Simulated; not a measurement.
# MoW2: one candidate structure

Aim: relax MoW2 from this start, rutile type (P4_2/mnm, No. 136), and see where it ends.

Program: an electronic-structure code. Level of theory: DFT PBE, scalar-relativistic, plane waves, PAW. These are calculated values, not measurements.

## (1) The structure to begin with

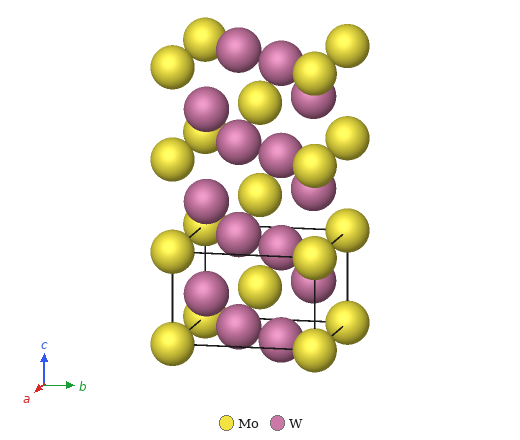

The starting structure, seen slightly off an axis (molybdenum yellow, tungsten pink). 1×1×3 cells are drawn. Atoms on the faces are drawn again on the opposite ones.

Coordinates:

```
Mo W
1.0
     5.36391    0.00000    0.00000
     0.00000    5.36391    0.00000
     0.00000    0.00000    3.45490
Mo W
2 4
Direct
  0.00000 0.00000 0.00000
  0.50000 0.50000 0.50000
  0.30600 0.30600 0.00000
  0.19400 0.80600 0.50000
  0.69400 0.69400 0.00000
  0.80600 0.19400 0.50000
```

## (2) Probe: one point at the start

input.yaml

```yaml
crystal:
  lattice:
    - [5.3639086308, 0.0, 0.0]
    - [0.0, 5.3639086308, 0.0]
    - [0.0, 0.0, 3.45489892]
  atoms:
    - { symbol: Mo, position: [0.0, 0.0, 0.0] }
    - { symbol: Mo, position: [0.5, 0.5, 0.5] }
    - { symbol: W, position: [0.306, 0.306, 0.0] }
    - { symbol: W, position: [0.194, 0.806, 0.5] }
    - { symbol: W, position: [0.694, 0.694, 0.0] }
    - { symbol: W, position: [0.806, 0.194, 0.5] }
basis:
  ecutwfc: 420
kpoints:
  mp_grid: { grid: [4, 4, 6] }
hamiltonian:
  xc: pbe
scf:
  occupations: { method: gaussian, width: 0.1 }
  lower_state_search: "off"
output:
  forces: true
  stress: true
  eigenvalues: true
```

Log, cut to the lines that bear on the results:

```text
[...]
SCF converged after 7 iterations
Free energy (F): -51433.895232 eV
[...]
E sigma→0 (E₀):  -51433.882122 eV
Entropy (-TS):   -0.026219 eV (-4.370 meV/atom)
Fermi energy:    20.702357 eV
[...]
--- Forces (eV/Å), atoms counted from 1 ---
  atom   1  Mo    -0.00000000    -0.00000000     0.00000000
  atom   2  Mo    -0.00000000     0.00000000     0.00000000
  atom   3  W     -2.11218707    -2.11218707     0.00000000
  atom   4  W      2.11218707    -2.11218707     0.00000000
  atom   5  W      2.11218707     2.11218707     0.00000000
  atom   6  W     -2.11218707     2.11218707     0.00000000
[...]
--- Stress (GPa, compression-positive) ---
       56.344799       0.000000       0.000000
        0.000000      56.344799       0.000000
        0.000000       0.000000      76.763098
  P = ⅓ Tr σ = 63.1509 GPa (631.509 kbar)
--- Band table (eV; the first three rows and the last of 24) ---
[...]
```

It took 3.6 s on 1 thread of an x86-64 CPU, shared host; peak memory 0.46 GiB.

The probe gives pressure 63.2 GPa, largest force 2.99 eV/Å, gap on this mesh none (metal). Stress or forces are large, so a loose relaxation on a coarse mesh comes first.

[end of part 1 of 3]
